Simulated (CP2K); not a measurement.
**C3H7FN (SMILES [NH]CCCF): AM1**

What is the energy difference between two shapes of C3H7FN at AM1? 

The calculation is run with CP2K 2026.2.

4 further runs of the same task are left out: 1 that didn't finish, 3 set aside as unsound or not needed.

## (1) The structure to begin with

C3H7FN has 12 atoms, charge 0, and is taken as a doublet. SMILES: `[NH]CCCF`. The coordinates come from a GFN2-xTB relaxation. This is one conformer, not always the lowest.

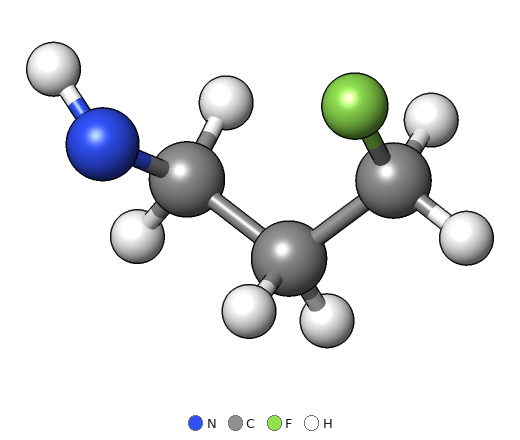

Viewed from a chosen angle; nitrogen blue, carbon grey, fluorine green, hydrogen white.

## (2) Energy and gradient at AM1

Contents of calc.inp:

```
&GLOBAL
  PROJECT calc
  RUN_TYPE ENERGY_FORCE
  PRINT_LEVEL MEDIUM
&END GLOBAL

&FORCE_EVAL
  METHOD QS
  &DFT
    MULTIPLICITY 2
    UKS T
    &QS
      METHOD AM1
      EPS_DEFAULT 1.0E-10
      &SE
        &COULOMB
          CUTOFF [angstrom] 50
          RC_RANGE [angstrom] 0
        &END COULOMB
        &EXCHANGE
          CUTOFF [angstrom] 50
          RC_RANGE [angstrom] 0
        &END EXCHANGE
      &END SE
    &END QS
    &POISSON
      PERIODIC NONE
      POISSON_SOLVER ANALYTIC
    &END POISSON
    &SCF
      SCF_GUESS ATOMIC
      EPS_SCF 1.0E-06
      MAX_SCF 50
      &OT
        MINIMIZER DIIS
        PRECONDITIONER FULL_SINGLE_INVERSE
      &END OT
      &OUTER_SCF
        EPS_SCF 1.0E-06
        MAX_SCF 5
      &END OUTER_SCF
    &END SCF
    &PRINT
      &MOMENTS
        PERIODIC F
        REFERENCE COM
        MAX_MOMENT 1
      &END MOMENTS
      &MO_CUBES
        NLUMO 5
        NHOMO -1
        WRITE_CUBE F
      &END MO_CUBES
      &HIRSHFELD OFF
      &END HIRSHFELD
    &END PRINT
  &END DFT
  &SUBSYS
    &CELL
      ABC 12 11.6 11.3
      PERIODIC NONE
    &END CELL
    &COORD
      UNIT bohr
      N     -2.5312881     0.0795197     2.5532846
      C     -1.0986679    -1.4529537     0.9609068
      C      1.4450736    -0.2009157     0.3379964
      C      1.2458586     1.5333049    -1.9488557
      F     -0.3831042     3.4959555    -1.5083794
      H     -4.4030619    -0.3504686     2.4890150
      H     -2.0773381    -2.0542079    -0.7863906
      H     -0.6948523    -3.2317718     1.9956453
      H      2.8779773    -1.6238606    -0.0712994
      H      2.0199472     0.9019852     1.9794881
      H      0.5176527     0.5246069    -3.6059187
      H      3.0818221     2.3787872    -2.3954924
    &END COORD
    &TOPOLOGY
      &CENTER_COORDINATES
      &END CENTER_COORDINATES
    &END TOPOLOGY
  &END SUBSYS
  &PRINT
    &FORCES ON
    &END FORCES
  &END PRINT
&END FORCE_EVAL
```

The run is started by

```bash
$ OMP_NUM_THREADS=1 cp2k.psmp calc.inp > calc.out
```

Standard output:

```text
CP2K| version string:                                       CP2K version 2026.2
[...]
 GLOBAL| Method name                                                        CP2K
[...]
 GLOBAL| Run type                                                   ENERGY_FORCE
[...]
                             - Atoms:                                         12
[...]
                             - Spherical basis functions:                     27
[...]
 Number of electrons:                                                         16
[...]
     1 OT DIIS     0.80E-01    0.0     0.15679777       -36.0767471124 -3.61E+01
[...]
    47 OT DIIS     0.80E-01    0.0     0.00000085       -43.0616103623 -2.32E-10
  *** SCF run converged in    47 steps ***
  Core-core repulsion energy [eV]:                           2478.29891097518112
  Core Hamiltonian energy [eV]:                             -1876.11931490226630
  Two-electron integral energy [eV]:                        -3547.89121024357428
  Electronic energy [eV]:                                   -3650.06492002405321
  Total energy [eV]:                                        -1171.76600904887232
  Atomic reference energy [eV]:                              1170.68695647451750
  Heat of formation [kcal/mol]:                               -24.88354547555859
[...]
 SE_DIPOLE| Moment [Debye]         -0.61559820       2.63925084       1.15868080
 SE_DIPOLE| Derivative [a.u.]       0.00000000       0.00000000       0.00000000
 *** WARNING in qs_scf_post_se.F:140 :: Printing of MO cube files not ***
 *** implemented for Semi-Empirical method.                           ***
 ENERGY| Total FORCE_EVAL ( QS ) energy [hartree]            -43.061610362446103
 FORCES| Atomic forces [hartree/bohr]
 FORCES|   Atom     x               y               z               |f|
 FORCES|      1 -3.48881718E-02  1.14463123E-02  1.84549644E-02   4.10948696E-02
 FORCES|      2  1.65999709E-02  2.02710961E-05 -7.74327475E-03   1.83171435E-02
 FORCES|      3 -1.40527076E-02 -2.25747050E-03 -1.31716352E-02   1.93924402E-02
 FORCES|      4 -7.45968023E-03 -4.47465964E-04  1.15668760E-02   1.37709722E-02
 FORCES|      5 -1.54125405E-02  1.95721695E-02  3.86353283E-03   2.52099804E-02
 FORCES|      6  1.44657926E-02  2.30490095E-03 -1.36492592E-03   1.47117214E-02
 FORCES|      7 -5.68058836E-03 -1.06664856E-03 -1.48991590E-02   1.59809813E-02
 FORCES|      8  4.28255929E-03 -1.51097133E-02  9.67991208E-03   1.84484267E-02
 FORCES|      9  1.17217436E-02 -1.54884629E-02 -2.79097526E-03   1.96234885E-02
 FORCES|     10  1.16300285E-02  1.24296404E-02  1.69219076E-02   2.40021766E-02
 FORCES|     11 -3.41779683E-03 -1.49091781E-02 -1.61393113E-02   2.22360585E-02
 FORCES|     12  2.22113904E-02  3.50564505E-03 -4.37791145E-03   2.29085469E-02
 FORCES| Sum     3.12250226E-16  1.62370117E-15  1.45716772E-16
[...]
```

Run time: 2.7 s. Hardware: 1 thread of Arm Neoverse N1, shared host; peak memory 0.14 GiB.

## (3) The distorted shape

Contents of molecule.inp:

```
&GLOBAL
 PROJECT molecule
 RUN_TYPE ENERGY_FORCE
 PRINT_LEVEL MEDIUM
&END
&FORCE_EVAL
 METHOD QS
 &DFT
  MULTIPLICITY 2
  UKS T
  &QS
   METHOD AM1
   EPS_DEFAULT 1.0E-10
   &SE
    &COULOMB
     CUTOFF [angstrom] 50
     RC_RANGE [angstrom] 0
    &END
    &EXCHANGE
     CUTOFF [angstrom] 50
     RC_RANGE [angstrom] 0
    &END
   &END
  &END
  &POISSON
   PERIODIC NONE
   POISSON_SOLVER ANALYTIC
  &END
  &SCF
   SCF_GUESS ATOMIC
   EPS_SCF 1.0E-06
   MAX_SCF 50
   &OT
    MINIMIZER DIIS
    PRECONDITIONER FULL_SINGLE_INVERSE
   &END
   &OUTER_SCF
    EPS_SCF 1.0E-06
    MAX_SCF 5
   &END
  &END
  &PRINT
   &MOMENTS
    PERIODIC F
    REFERENCE COM
    MAX_MOMENT 1
   &END
   &MO_CUBES
    NLUMO 5
    NHOMO -1
    WRITE_CUBE F
   &END
   &HIRSHFELD OFF
   &END
  &END
 &END
 &SUBSYS
  &CELL
   ABC 12 11.6 11.2
   PERIODIC NONE
  &END
  &COORD
   UNIT bohr
   N     -2.5616655     0.0985152     2.5326847
   C     -1.0518726    -1.4423656     0.9718087
   C      1.4784046    -0.1056357     0.2900182
   C      1.2819335     1.4122906    -1.7648700
   F     -0.5831185     3.5298818    -1.5997231
   H     -4.4123385    -0.3386729     2.5671268
   H     -2.1539306    -1.9673013    -0.6996390
   H     -0.6110297    -3.2584434     1.9534817
   H      2.8529743    -1.6180232    -0.1119757
   H      2.0298739     0.8665018     2.0630537
   H      0.4675390     0.5143249    -3.5706961
   H      3.0786152     2.3639359    -2.5026210
  &END
  &TOPOLOGY
   &CENTER_COORDINATES
   &END
  &END
 &END
 &PRINT
  &FORCES ON
  &END
 &END
&END
```

The run is started by

```bash
$ OMP_NUM_THREADS=1 cp2k.psmp -i molecule.inp -o molecule.out
```

Standard output, shortened:

```text
CP2K| version string:                                       CP2K version 2026.2
[...]
 GLOBAL| Method name                                                        CP2K
[...]
 GLOBAL| Run type                                                   ENERGY_FORCE
[...]
                             - Atoms:                                         12
[...]
                             - Spherical basis functions:                     27
[...]
 Number of electrons:                                                         16
[...]
     1 OT DIIS     0.80E-01    0.0     0.15494424       -36.1396053312 -3.61E+01
[...]
    30 OT DIIS     0.80E-01    0.0     0.00000093       -43.0255139534 -2.32E-10
  *** SCF run converged in    30 steps ***
  Core-core repulsion energy [eV]:                           2466.49348021955393
  Core Hamiltonian energy [eV]:                             -1876.86708142928046
  Two-electron integral energy [eV]:                        -3520.82034920269416
  Electronic energy [eV]:                                   -3637.27725603062754
  Total energy [eV]:                                        -1170.78377581107338
  Atomic reference energy [eV]:                              1170.68695647451750
  Heat of formation [kcal/mol]:                                -2.23270711859793
[...]
 SE_DIPOLE| Moment [Debye]         -0.89074466       2.99846279       0.90852387
 SE_DIPOLE| Derivative [a.u.]       0.00000000       0.00000000       0.00000000
 *** WARNING in qs_scf_post_se.F:140 :: Printing of MO cube files not ***
 *** implemented for Semi-Empirical method.                           ***
 ENERGY| Total FORCE_EVAL ( QS ) energy [hartree]            -43.025513953507968
[...]
```

Wall time 2.4 s (1 thread of Arm Neoverse N1, shared host); peak memory 0.14 GiB.

## (4) What came out

Level: AM1.

| quantity | value |
| --- | --- |
| first shape: total energy | -43.06161 Eh |
| first shape: dipole moment | 2.95 D |
| first shape: heat of formation at this unrelaxed shape | -24.9 kcal/mol |
| first shape: largest force on an atom | 2.113 eV/Å |
| distorted shape: total energy | -43.02551 Eh |
| distorted shape: dipole moment | 3.26 D |
| distorted shape: heat of formation at this unrelaxed shape | -2.2 kcal/mol |
| distorted shape: largest force on an atom | 12.409 eV/Å |
| energy change with the atoms displaced | 0.982 eV |

In words: With the atoms displaced the energy rises by 0.98 eV (94.8 kJ/mol). The first shape isn't relaxed at this level, so the change isn't measured from a minimum. The largest force (first shape) is 2.11 eV/Å: the shape isn't a stationary point for this species at this level.
